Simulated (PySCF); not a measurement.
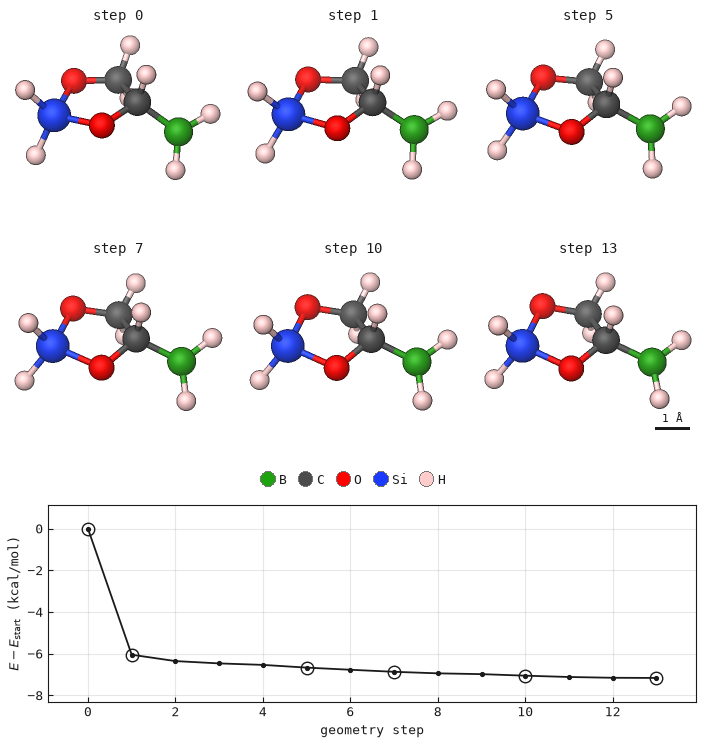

Frames of a relaxation of C$_{2}$H$_{7}$BO$_{2}$Si, marked on the history of the run. The picture is a ball-and-stick view, seen at a tilt.

The start comes from GFN2-xTB. Its atoms were then displaced at random by about 0.01 Å.

Computed with PBE0-D3(BJ)/def2-SVP geometry optimisation, gas phase in PySCF. 

What happens along the run?

Answer. Over 13 geometry steps the energy falls by 7.16 kcal/mol. The atom that moves furthest after the best rigid fit is an H atom (0.66 Å). By element the largest moves are H 0.66 Å, O 0.43 Å, C 0.22 Å, B 0.15 Å, Si 0.09 Å. Among the contacts that change: C–O 1.336 → 1.413 Å, O–Si 1.625 → 1.676 Å, B–H 1.159 → 1.205 Å, C–C 1.578 → 1.542 Å. Among the angles between lasting bonds that change: B–C–H 112.5° → 100.4°, B–C–C 108.9° → 117.1°, H–Si–H 117.1° → 110.5°. Among other motions, torsion angles change about B–C by about 25°. From step 0 to 1: an H atom moves most (0.18 Å), energy −6.05 kcal/mol. From step 1 to 5: an H atom moves most (0.18 Å), energy −0.62 kcal/mol. From step 5 to 7: an H atom moves most (0.16 Å), energy −0.20 kcal/mol. From step 7 to 10: an H atom moves most (0.19 Å), energy −0.19 kcal/mol. From step 10 to 13: an H atom moves most (0.19 Å), energy −0.11 kcal/mol.

```csv
step,"E − E(0), kcal/mol"
0,0.00
1,-6.05
2,-6.35
3,-6.46
4,-6.54
5,-6.67
6,-6.77
7,-6.87
8,-6.94
9,-6.98
10,-7.05
11,-7.12
12,-7.15
13,-7.16
```

Cost: the PBE0-D3(BJ)/def2-SVP geometry optimisation behind this (13 atoms in its input) took 75 s of wall time on one thread of Arm Neoverse V1, with a peak memory of 0.49 GiB. The host was shared with other jobs, which can slow a run.
